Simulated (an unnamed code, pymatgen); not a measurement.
**Powder patterns of MoS with pymatgen**

Aim: the powder lines of MoS, from the structure by a short script. The structure is made up (other elements in a known structure type) and was relaxed with DFT (PBE) in that symmetry; it need not be stable.

Library: pymatgen 2026.9.24; kinematic powder X-ray diffraction, neutral independent atoms without anomalous dispersion, Lorentz-polarisation factor of an unpolarised beam without monochromator.

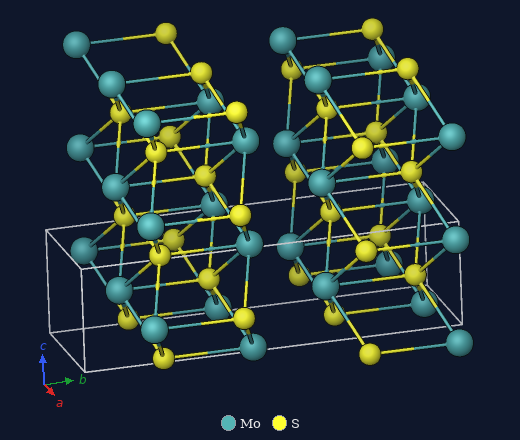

The cell (molybdenum teal, sulfur yellow).

## Run 1: Cu Kα1 X-rays, λ = 1.54056 Å

run.py:

```python
from pymatgen.analysis.diffraction.xrd import XRDCalculator
from pymatgen.core import Lattice, Structure

s = Structure.from_spacegroup(
    "Cmcm", Lattice.orthorhombic(3.62112, 11.08934, 3.08364),
    ["Mo", "S"],
    [[0.5, 0.40164, 0.25],
     [0.5, 0.16417, 0.25]], tol=1e-3)
print(s.composition.formula, "|", len(s), "sites | density %.3f g/cm^3" % s.density)
calc = XRDCalculator(wavelength="CuKa1", debye_waller_factors={"Mo": 1.08, "S": 1.44})
pat = calc.get_pattern(s, two_theta_range=(5, 75))
print("2theta      d       I   hkl x multiplicity")
for tt, d, i, hkls in zip(pat.x, pat.d_hkls, pat.y, pat.hkls):
    if i >= 1:
        print("%7.3f %7.4f %7.2f  " % (tt, d, i) + " ".join("(" + " ".join(map(str, h["hkl"])) + ")x%d" % h["multiplicity"] for h in hkls))
```

```console
$ python run.py
```

```text
Mo4 S4 | 8 sites | density 6.866 g/cm^3
2theta      d       I   hkl x multiplicity
 15.971  5.5447    8.65  (0 2 0)x2
 25.861  3.4422   89.64  (1 1 0)x4
 32.263  2.7723   56.97  (0 4 0)x2
 33.217  2.6949   46.99  (0 2 1)x4
 39.190  2.2968  100.00  (1 1 1)x8
 43.879  2.0616   37.27  (0 4 1)x4
 45.745  1.9818   78.77  (1 3 1)x8
 48.067  1.8913   45.20  (1 5 0)x4
 49.261  1.8482    4.58  (0 6 0)x2
 50.357  1.8106   25.88  (2 0 0)x2
 57.080  1.6122    1.99  (1 5 1)x8
 58.142  1.5853    4.72  (0 6 1)x4
 59.946  1.5418   14.03  (0 0 2)x2
 61.079  1.5159   14.01  (2 4 0)x4
 61.666  1.5029   13.64  (2 2 1)x8
 64.109  1.4514    4.03  (1 7 0)x4
 66.380  1.4071   10.06  (1 1 2)x8
 68.973  1.3604   15.40  (2 4 1)x8
 69.731  1.3475    8.83  (0 4 2)x4
 71.828  1.3132    8.27  (1 7 1)x8
 73.105  1.2934    2.48  (2 6 0)x4
```

It took 1.4 s on 4 threads of Arm Neoverse V1, on a shared host, peak memory 0.18 GiB.

21 lines are printed; the strongest is 111 at 39.19° (d = 2.297 Å).

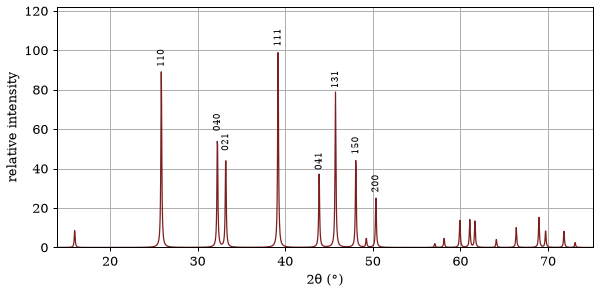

**Reading.** The cell of run 1 is orthorhombic, Cmcm. All indices obey h+k=2n, so the lattice is C-centred (C). Further conditions: h0l: l=2n (conditions on zones mark glide planes, those on rows screw axes). Absences alone leave Cmc2_1, C2cm and Cmcm; intensities must choose among them.

[Logs are printed without paths, hosts, clocks, repeated set-up lines and the standing remarks that a program may print on its own settings, such as how far it seeks lower states.]

[A formula made up here can match a known compound.]
